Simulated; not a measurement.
## Te2Pd monolayer (2H) under uniaxial strain along a, the zigzag direction, with the width clamped

Aim: how do the optical modes of Te2Pd monolayer (2H) shift and split under this strain?

Program: an electronic-structure code. Level of theory: DFT LDA, scalar-relativistic, plane waves, PAW; PAW set soft_1. Results are calculated unless marked as measured.

**1. Starting point**

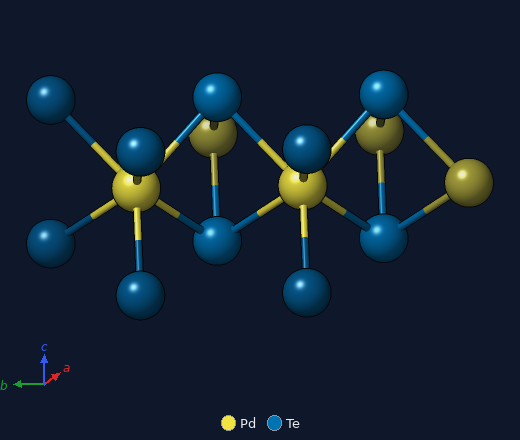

The starting structure, seen from a free direction (palladium yellow, tellurium blue). 1×2×1 cells are drawn. Some periodic images of atoms are drawn too.

The cell holds 3 atoms: 1 Pd and 2 Te. Its edges and angles: a = 3.880 Å, b = 3.880 Å, c = 31.000 Å, α = 90.0°, β = 90.0°, γ = 120.0°. Vacuum lies along c. The height across the vacuum is the one that the program set for its solve, not the one typed.

**2. A rough relaxation first**

The start is far from rest, so a relaxation with loose tolerances brings it close first. The program lengthens the typed cell of 20.0 Å along the normal to 31.0 Å, as its cut-off of the electrostatics needs, and moves no atom.

input.yaml

```yaml
crystal:
  lattice:
    - [3.88, 0.0, 0.0]
    - [-1.94, 3.36018, 0.0]
    - [0.0, 0.0, 20.0]
  atoms:
    - { symbol: Pd, position: [0.333333, 0.666667, 0.5] }
    - { symbol: Te, position: [0.666667, 0.333333, 0.59] }
    - { symbol: Te, position: [0.666667, 0.333333, 0.41] }
  periodic: [true, true, false]
kpoints:
  mp_grid: { grid: [6, 6, 1] }
hamiltonian:
  xc: lda
  pseudopotentials: { kind: paw, paw: { folder: soft_1 }, xc_functional: pbe }
scf:
  occupations: { method: gaussian, width: 0.1 }
output:
  forces: true
  stress: true
  eigenvalues: true
relax:
  adjacent_minimum: "off"
  f_tol: 0.05
  max_steps: 80
  cell: { stress_2d_tol: 0.02 }
```

Started as:

```bash
$ dft run input.yaml --threads 4 --pin off --max-ram 16384MiB --backend cpu --events-out ev --progress --plain --runs-dir out
```

Numbers of over 12 decimals in the logs are rounded to 6 here.

The log of the run:

```text
[...]
F+E_penalty+E_count = -20499.28099988 eV   max|allowed force component| = 5.862e-4 eV/Å   (the final SCF, on the basis selected at the relaxed cell)
  cell:  # Å, volume = 376.5165 Å³
    - [3.744949, 0, 0]
    - [-1.872474, 3.243221, 0]
    - [0, 0, 31.0]
  atoms:
    - { symbol: Pd, position: [0.333333, 0.666667, 0.322581] }
    - { symbol: Te, position: [0.666667, 0.333333, 0.372811] }
    - { symbol: Te, position: [0.666667, 0.333333, 0.272350] }
[key lines of the parts left out:]
SCF converged after 7 iterations
Free energy (F): -20499.281000 eV
Fermi energy:    -4.551979 eV
P = ½ c Tr σ = 0.0011 N/m
```

The job ended after 25 s (4 threads of Arm Neoverse V1, shared host; peak memory 0.66 GiB; 83 s of CPU time).

Step by step:

| step | energy less that of the first step (eV) | largest force component (eV/Å) | volume (Å³) |
| --- | --- | --- | --- |
| 1 | 0.0000 | 2.0478 | 404.16 |
| 2 | -0.7100 | 0.9414 | 395.58 |
| 3 | -0.7465 | 0.9775 | 385.23 |
| 4 | -0.8290 | 0.0397 | 383.34 |
| 5 | -0.8308 | 0.0127 | 380.56 |
| 6 | -0.8319 | 0.0038 | 376.27 |
| 7 | -0.8318 | 0.0003 | 376.52 |
| 8* | -0.8303 | 0.0006 | 376.52 |

Relaxation steps marked * repeat the geometry before them on a plane-wave basis chosen anew for their cell, so energy and pressure can jump there.

Forces are held to the 12 operations that the run works with; a distortion that breaks them can't arise in this run.

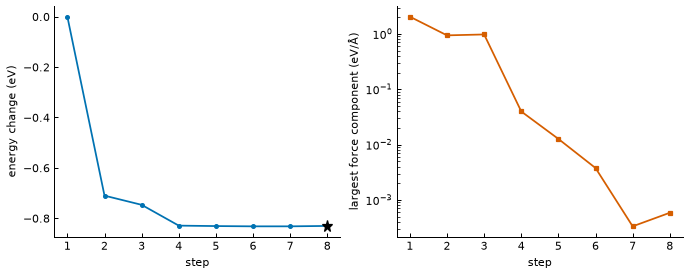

Energy and largest force along the relaxation. Stars mark steps on a basis chosen anew.

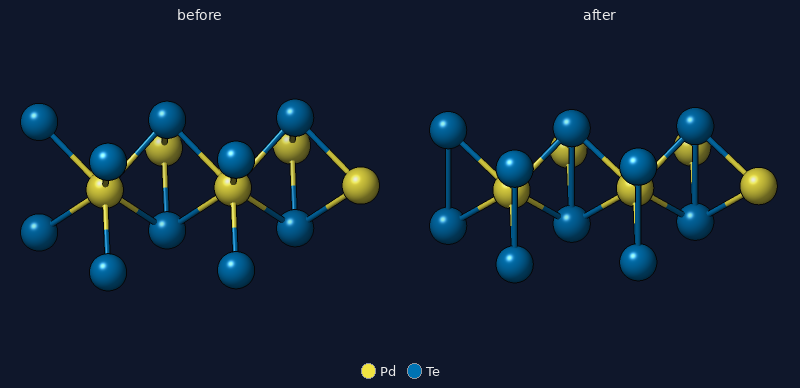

Before and after, at one scale.

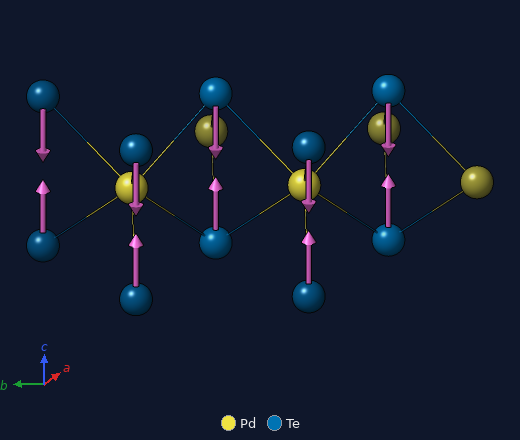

Displacements in the relaxation, exaggerated, measured against the changing cell; the longest in the cell stands for 0.24 Å. 1×2×1 cells are drawn. Some periodic images of atoms are drawn too.

| cell as run | before | after | change |
| --- | --- | --- | --- |
| a (Å) | 3.880 | 3.745 | -3.5 % |
| b (Å) | 3.880 | 3.745 | -3.5 % |

The atoms that moved most (Å, along periodic axes as changes of fractional coordinates times the final cell, across vacuum about the mean position):

| atom | dx | dy | dz | length |
| --- | --- | --- | --- | --- |
| Te2 | 0.000 | 0.000 | -0.243 | 0.243 |
| Te3 | 0.000 | 0.000 | 0.243 | 0.243 |

Final coordinates:

```xyz
3
Lattice="3.7449 0.0000 0.0000 -1.8725 3.2432 0.0000 0.0000 0.0000 31.0000" Properties=species:S:1:pos:R:3
Pd    0.0000    2.1621   10.0000
Te    1.8725    1.0811   11.5571
Te    1.8725    1.0811    8.4429
```

This step gave:

| Item | Value |
| --- | --- |
| gap on the k-mesh | 0 eV |
| area per atom | 4.049 Å² |

The relaxation ends with a largest force component of 5.9e-4 eV/Å.

**3. Relaxation**

Harmonic phonons are second derivatives at a point where the forces vanish, and they are wanted at zero stress, so atoms and cell are relaxed first.

input.yaml

```yaml
crystal:
  lattice:
    - [3.7449485536, 0.0, 0.0]
    - [-1.8724742768, 3.2432205833, 0.0]
    - [0.0, 0.0, 31.0]
  atoms:
    - { symbol: Pd, position: [0.3333333333, 0.6666666667, 0.3225806452] }
    - { symbol: Te, position: [0.6666666667, 0.3333333333, 0.3728108061] }
    - { symbol: Te, position: [0.6666666667, 0.3333333333, 0.2723504842] }
  periodic: [true, true, false]
kpoints:
  mp_grid: { grid: [15, 15, 1] }
hamiltonian:
  xc: lda
  pseudopotentials: { kind: paw, paw: { folder: soft_1 }, xc_functional: pbe }
scf:
  occupations: { method: gaussian, width: 0.1 }
output:
  forces: true
  stress: true
  eigenvalues: true
  write_density: true
  write_potential: true
  elf: true
  volumetric_format: npy
relax:
  adjacent_minimum: "off"
  f_tol: 0.005
  max_steps: 80
  cell: { stress_2d_tol: 0.02 }
```

The log of the run:

```text
[...]
Crystal: 3 atoms, lattice volume = 376.517 Å³
Basis set: ecut = 420 eV, 7387 PW (Γ)
Bands: 30, of which v1, the nominal top of the filled ones, is band 25 counted from 1 (24 counted from 0)
Symmetry: 12 space group operations
[...]
k-points: 27 of 225 (time reversal used)
[...]
SCF iter   1: F=—  HF=-20502.278218 eV  |F-HF|=—  |Δ(HF+E_count)|=         —  Δρ=6.17e-2  dr2=2.22e1  ethr=3.10e-3  ⟨swp⟩=17.2  Hψ=6206  notcnv=0
[...]
SCF iter  11: F=-20499.280543 eV  HF=-20499.280543 eV  |F-HF|=2.26e-10  |Δ(HF+E_count)|=  1.53e-10  Δρ=3.53e-7  dr2=4.50e-10  ethr=1.89e-11  ⟨swp⟩=10.5  Hψ=6317  notcnv=0
SCF 1 converged in 11 iterations: F = -20499.280543 eV  dr2 = 4.50e-10
[...]
relax step   1: F+E_penalty+E_count = -20499.28054303 eV  Δ(F+E_penalty+E_count) = +0.000e0 eV  max|allowed force component| = 2.029e-2 eV/Å  Δτ_max = 0.0000 Å  P = -0.030 N/m  Ω = 376.517 Å³  fix = [c, alpha, beta]  reactions: c +0.000 N/m  (11 SCF iters, dr2 threshold 1.00e-7 eV, accepted)
Crystal: 3 atoms, lattice volume = 376.732 Å³
Basis set: ecut = 420 eV, 7399 PW (Γ)
[...]
SCF iter   6: F=-20499.280460 eV  HF=-20499.280460 eV  |F-HF|=3.68e-9  |Δ(HF+E_count)|=   3.76e-7  Δρ=4.96e-7  dr2=2.62e-9  ethr=5.15e-11  ⟨swp⟩=20.1  Hψ=8125  notcnv=0
SCF 2 converged in 6 iterations: F = -20499.280460 eV  dr2 = 2.62e-9
[...]
relax step   2: F+E_penalty+E_count = -20499.28045954 eV  Δ(F+E_penalty+E_count) = +8.349e-5 eV  max|allowed force component| = 3.550e-2 eV/Å  Δτ_max = 0.0061 Å  P = +0.131 N/m  Ω = 376.732 Å³  energy of the carried Pulay correction = -1.328e-5 eV  fix = [c, alpha, beta]  (6 SCF iters, dr2 threshold 2.57e-8 eV, rejected (line search))
Crystal: 3 atoms, lattice volume = 376.821 Å³
[...]
SCF iter   8: F=-20499.280580 eV  HF=-20499.280580 eV  |F-HF|=9.09e-11  |Δ(HF+E_count)|=  4.73e-11  Δρ=1.34e-8  dr2=1.06e-12  ethr=1.00e-12  ⟨swp⟩=12.5  Hψ=5981  notcnv=0
SCF 3 converged in 8 iterations: F = -20499.280580 eV  dr2 = 1.06e-12
relax step   3: F+E_penalty+E_count = -20499.28057984 eV  Δ(F+E_penalty+E_count) = -3.681e-5 eV  max|allowed force component| = 6.229e-4 eV/Å  Δτ_max = 0.0030 Å  P = +0.019 N/m  Ω = 376.821 Å³  energy of the carried Pulay correction = -1.881e-5 eV  fix = [c, alpha, beta]  reactions: c +0.000 N/m  (8 SCF iters, accepted)
[...]
SCF iter   7: F=-20499.280593 eV  HF=-20499.280593 eV  |F-HF|=4.38e-9  |Δ(HF+E_count)|=   6.64e-9  Δρ=1.80e-8  dr2=1.03e-12  ethr=1.00e-12  ⟨swp⟩=16.1  Hψ=6880  notcnv=0
SCF 4 converged in 7 iterations: F = -20499.280593 eV  dr2 = 1.03e-12
relax step   4: F+E_penalty+E_count = -20499.28059342 eV  Δ(F+E_penalty+E_count) = -1.359e-5 eV  max|allowed force component| = 6.205e-4 eV/Å  Δτ_max = 0.0000 Å  P = +0.019 N/m  Ω = 376.821 Å³  fix = [c, alpha, beta]  reactions: c +0.000 N/m  stress off target by 1.94e-2 N/m on what of the cell is left free  SCF on the basis re-selected at this cell (its energy is not comparable with the rows above)  (7 SCF iters)
basis re-selected at this cell: Δ(F+E_penalty+E_count) = -1.359e-5 eV, ΔP = +0.000 N/m vs the last step (what re-selecting the basis moved, of the pressure what is left beyond the Pulay correction that the steps carried, after the strain that the cell walked since its last selection, with what the two solves' SCF thresholds leave and, on support functions, any second-order correction that the steps lacked; it is no m [...]
WARN: The output density's exchange-correlation potential varies sharply where the density is thin. Do not read a vacuum level from v_tot or v_xc, or from such a field of the output density. On a cell that repeats whose density bears no net charge and no dipole along the vacuum's axis use v_es (v_loc + v_h of the components); under efield.dipole_correction with no amplitude use v_es + v_field, which holds any externa [...]
SCF converged after 7 iterations
Free energy (F): -20499.280593 eV
[...]
Internal energy: -20499.263790 eV  (E = F + TS)
E sigma→0 (E₀):  -20499.272192 eV
Entropy (-TS):   -0.016803 eV (-5.601 meV/atom)
Fermi energy:    -4.525222 eV
[...]
--- Forces (eV/Å), atoms counted from 1 ---
  atom   1  Pd     0.00000000     0.00000000     0.00000000
  atom   2  Te     0.00000000     0.00000000     0.00062051
  atom   3  Te     0.00000000     0.00000000    -0.00062051
  max |Σ_I F_I| component: 3.70e-17 eV/Å
--- 2D stress c σ (N/m, compression-positive) ---
        0.019427       0.000000       0.000000
       -0.000000       0.019427       0.000000
        0.000000       0.000000       0.000000
  P = ½ c Tr σ = 0.0194 N/m
--- Band table (eV; the first three rows and the last of 27) ---
  k-point 0: bands = [... 21 lower, -7.1728, -5.8404, -3.3162, -3.3162, -3.1580, -3.1580, -0.9750 (-0.9753°), -0.3751, ... 1 higher]
  k-point 1: bands = [... 21 lower, -7.1938, -5.7680, -3.6940, -3.4559, -3.4536, -3.1586, -0.8305 (-0.8309°), -0.3068, ... 1 higher]
  k-point 2: bands = [... 21 lower, -7.2685, -5.5983, -4.4593, -4.1038, -3.8117, -3.1609, -0.5988 (-0.5994°), -0.1175, ... 1 higher]
  k-point 26: bands = [... 21 lower, -7.8570, -7.7745, -7.5900, -5.8543, -4.9073, -3.0298, -0.5806, -0.3373, ... 1 higher]
  ° read free of the cell's end (the report's vacuum.weakly_bound_levels)
--- Relaxed structure (3 steps of the walk, 2 accepted, 1 SCFs on fresh bases) ---
[...]
cell:  # Å, volume = 376.8211 Å³
    - [3.746463, 0.0, 0.0]
    - [-1.873231, 3.244532, 0.0]
    - [0.0, 0.0, 31.0]
  atoms:
    - { symbol: Pd, position: [0.333333, 0.666667, 0.322581] }
    - { symbol: Te, position: [0.666667, 0.333333, 0.372714] }
    - { symbol: Te, position: [0.666667, 0.333333, 0.272447] }
```

It took 50 s on 4 threads; peak memory 0.76 GiB; 3.2 min of CPU time.

Little changed from the start: no atom moved by 0.005 Å and no cell edge by 0.1 %.

This step gave:

- area per atom: 4.052 Å²

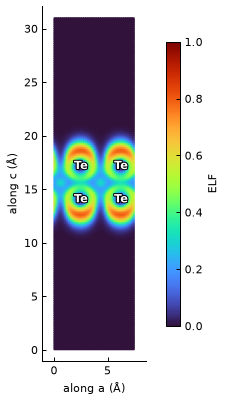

ELF in the ac plane at fractional y = 0.333, with atoms of Te within 0.2 Å of it. It is the smooth field of the valence electrons, not physical close to the nuclei.

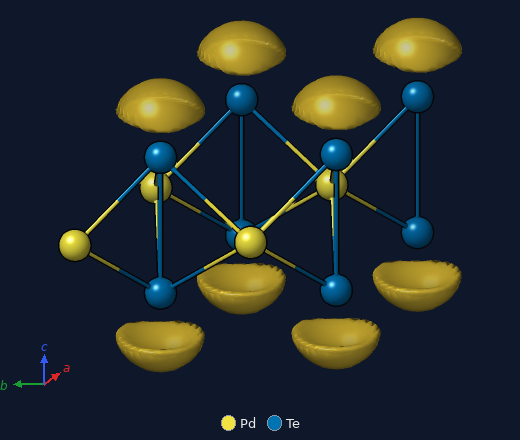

Surface of ELF = 0.72. 2×2×1 cells are drawn.

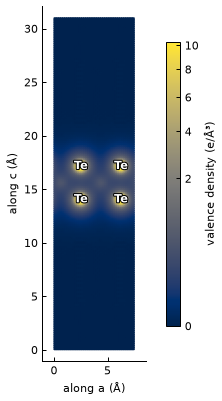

Valence density in the ac plane at fractional y = 0.333, with atoms of Te within 0.2 Å of it. It is the smooth field of the valence electrons, not physical close to the nuclei. The colour scale is stretched toward low values.

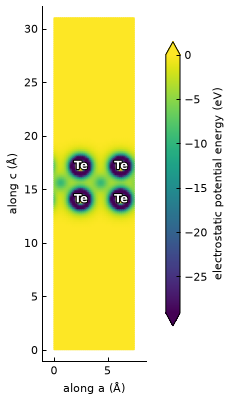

Electrostatic potential energy in the ac plane at fractional y = 0.333, with atoms of Te within 0.2 Å of it. With pseudopotentials it is smooth inside the atoms' cores, unlike the true potential.

**4. Tight relaxation**

Phonons need small forces and stress, so the relaxation is finished with tight tolerances on 15×15×1 k points.

input.yaml, the sections that differ from step 3:

```yaml
crystal:
  lattice:
    - [3.7464627595, 0.0, 0.0]
    - [-1.8732313797, 3.244531924, 0.0]
    - [0.0, 0.0, 31.0]
  atoms:
    - { symbol: Pd, position: [0.3333333333, 0.6666666667, 0.3225806452] }
    - { symbol: Te, position: [0.6666666667, 0.3333333333, 0.3727144473] }
    - { symbol: Te, position: [0.6666666667, 0.3333333333, 0.272446843] }
  periodic: [true, true, false]
scf:
  occupations: { method: methfessel_paxton, width: 0.2 }
relax:
  adjacent_minimum: "off"
  f_tol: 0.001
  max_steps: 60
  cell: { stress_2d_tol: 0.002 }
# kpoints, hamiltonian, output: as in step 3
```

The log of the run:

```text
[...]
Crystal: 3 atoms, lattice volume = 376.821 Å³
Basis set: ecut = 420 eV, 7399 PW (Γ)
Bands: 30, of which v1, the nominal top of the filled ones, is band 25 counted from 1 (24 counted from 0)
Symmetry: 12 space group operations
[...]
k-points: 27 of 225 (time reversal used)
[...]
° read free of the cell's end (the report's vacuum.weakly_bound_levels)
--- Relaxed structure (5 steps of the walk, 5 accepted, 1 SCFs on fresh bases) ---
[...]
cell:  # Å, volume = 377.6093 Å³
    - [3.750379, -2.8897676606336305e-11, 0]
    - [-1.875190, 3.247924, 0]
    - [0, 0, 31.0]
  atoms:
    - { symbol: Pd, position: [0.333333, 0.666667, 0.322581] }
    - { symbol: Te, position: [0.666667, 0.333333, 0.372608] }
    - { symbol: Te, position: [0.666667, 0.333333, 0.272553] }
[key lines of the parts left out:]
SCF converged after 8 iterations
Free energy (F): -20499.276199 eV
Fermi energy:    -4.515432 eV
P = ½ c Tr σ = 0.0009 N/m
```

It took 68 s on 4 threads; peak memory 0.77 GiB; 4.4 min of CPU time.

Relaxation path:

| step | energy less that of the first step (eV) | largest force component (eV/Å) | volume (Å³) |
| --- | --- | --- | --- |
| 1 | 0.0000 | 0.0098 | 376.82 |
| 2 | 0.0000 | 0.0165 | 377.20 |
| 3 | 0.0000 | 0.0027 | 377.31 |
| 4 | 0.0000 | 0.0005 | 377.51 |
| 5 | 0.0000 | 0.0000 | 377.61 |
| 6* | 0.0000 | 0.0000 | 377.61 |

Relaxation steps marked * repeat the geometry before them on a plane-wave basis chosen anew for their cell, so energy and pressure can jump there.

The run keeps the 12 symmetry operations that it works with, so distortions that break them were not tested.

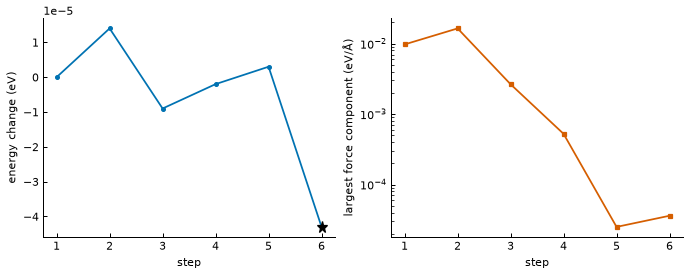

Energy and largest force along the relaxation. Stars mark steps on a basis chosen anew.

| cell as run | before | after | change |
| --- | --- | --- | --- |
| a (Å) | 3.746 | 3.750 | +0.1 % |
| b (Å) | 3.746 | 3.750 | +0.1 % |

The relaxed structure:

```xyz
3
Lattice="3.7504 0.0000 0.0000 -1.8752 3.2479 0.0000 0.0000 0.0000 31.0000" Properties=species:S:1:pos:R:3
Pd    0.0000    2.1653   10.0000
Te    1.8752    1.0826   11.5509
Te    1.8752    1.0826    8.4491
```

Numbers from this step:

| Quantity | Value |
| --- | --- |
| area per atom | 4.06 Å² |

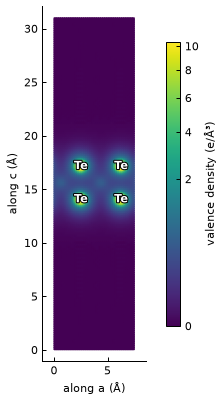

Valence density in the ac plane at fractional y = 0.333, with atoms of Te within 0.2 Å of it. It is the smooth field of the valence electrons, not physical close to the nuclei. The colour scale is stretched toward low values.

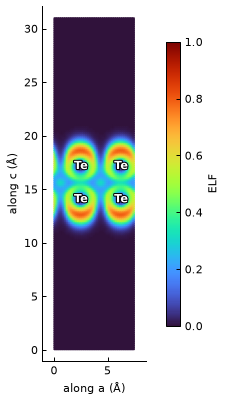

ELF in the ac plane at fractional y = 0.333, with atoms of Te within 0.2 Å of it. It is the smooth field of the valence electrons, not physical close to the nuclei.

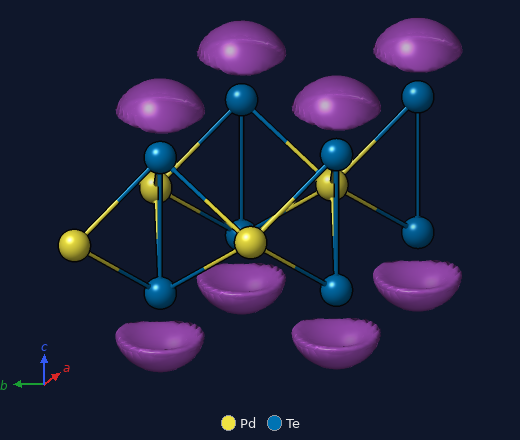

Surface of ELF = 0.72. 2×2×1 cells are drawn.

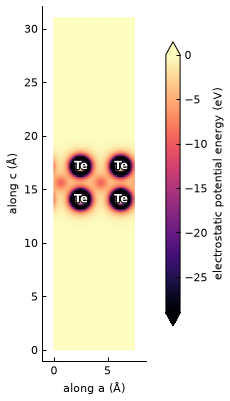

Electrostatic potential energy in the ac plane at fractional y = 0.333, with atoms of Te within 0.2 Å of it. With pseudopotentials it is smooth inside the atoms' cores, unlike the true potential.

The largest force component left is 0.036 meV/Å, within the tolerances set.

(Part 1 of 2 ends here.)

[Logs are printed without paths, hosts, clocks, repeated set-up lines and the standing remarks that a program may print on its own settings, such as how far it seeks lower states.]

[Hosts, paths, dates, database ids (printed as entryN), source tags and the programs' standing remarks are cut or masked in the printed files.]
